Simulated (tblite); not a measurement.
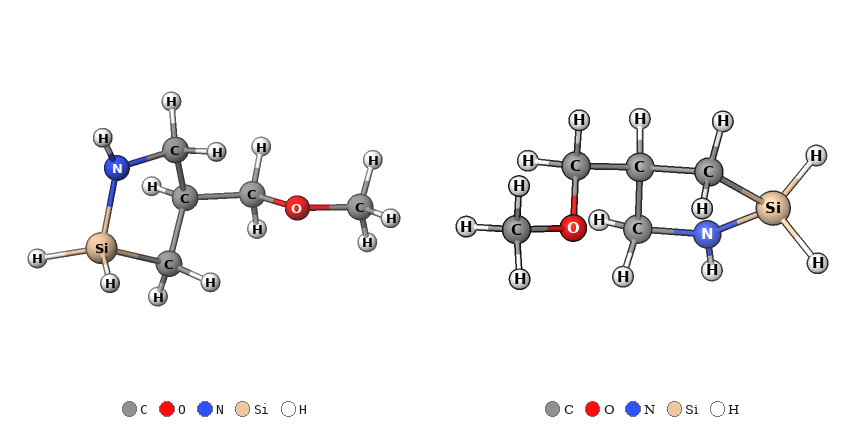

Both panels show the same species.

Computed geometry: GFN2-xTB optimisation. A GFN2-xTB frequency run at this geometry shows a minimum.

Identify the structure.

The molecule is C5H13NOSi. SMILES: `COC[C@@H]1CN[SiH2]C1`. Independent rings (smallest set): 1 of 5 members. Among its groups: ether, Si–H bond, Si–N bond. This geometry has C1 symmetry. Coordination, clear cases only: 5 C tetrahedral; 1 O bent.

Time and hardware: the GFN2-xTB harmonic vibrations run behind this (21 atoms in its input) took 2.9 s (wall time) on one thread of AMD EPYC, with a peak memory of 0.18 GiB. The host was shared, so the time is rough.
